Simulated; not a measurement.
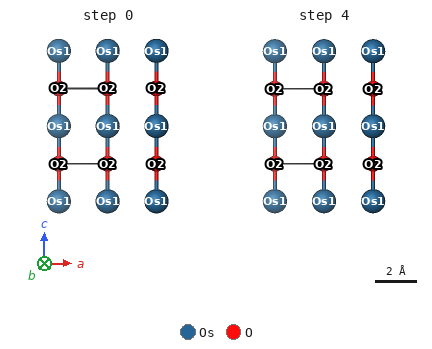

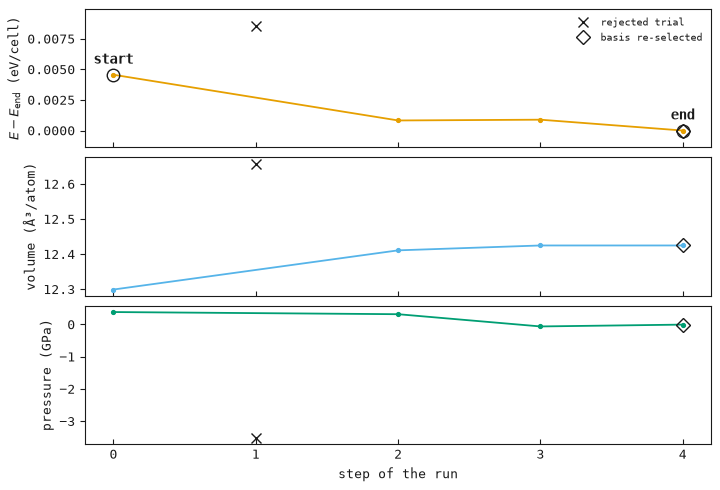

First and last geometry of a relaxation of a crystal of OsO (a generated structure, set up in P6/mmm) (coarse preliminary run), with the history of the run. The picture is a ball-and-stick view of the cell of the calculation, repeated 2 × 1 × 1 with one cell outlined, seen along the b axis.

Computed with an electronic-structure code, DFT PBE, scalar-relativistic, plane waves, PAW. Set-up: plane-wave cutoff 420 eV; k-point mesh 9 × 9 × 6; occupations gaussian; smearing width 0.1 eV; no spin polarisation; cell and atoms relaxed; force threshold 0.04 eV/Å; at most 70 steps.

What do the curves and the structures tell?

Answer. It converged. No atom moves by more than 0.005 Å relative to the cell. Cell: a = b 2.771 → 2.791 Å (+0.7 %), c 3.698 → 3.685 Å (−0.4 %). Volume +1.0 %. Near-neighbour distances that change, for instance: Os1–Os1 2.771 → 2.791 Å, Os1–O2 1.849 → 1.842 Å. The space group stays P6/mmm (No. 191). Over 2 accepted moves (4 points after the start) the energy falls by 4.6 meV per cell of the calculation. All forces vanish by symmetry, so only the cell relaxes. The pressure goes from 0.38 to 0.00 GPa. The line search rejected the trial step at point 1 of the run. At 1 point the geometry stayed and the basis and grid were re-selected for the new cell (energy shift of 0.9 meV per cell of the calculation at most each time). Cost: 4.8 s on 1 thread of AMD EPYC 7R13 Processor (Zen 3), on a shared host, peak memory 0.44 GiB.
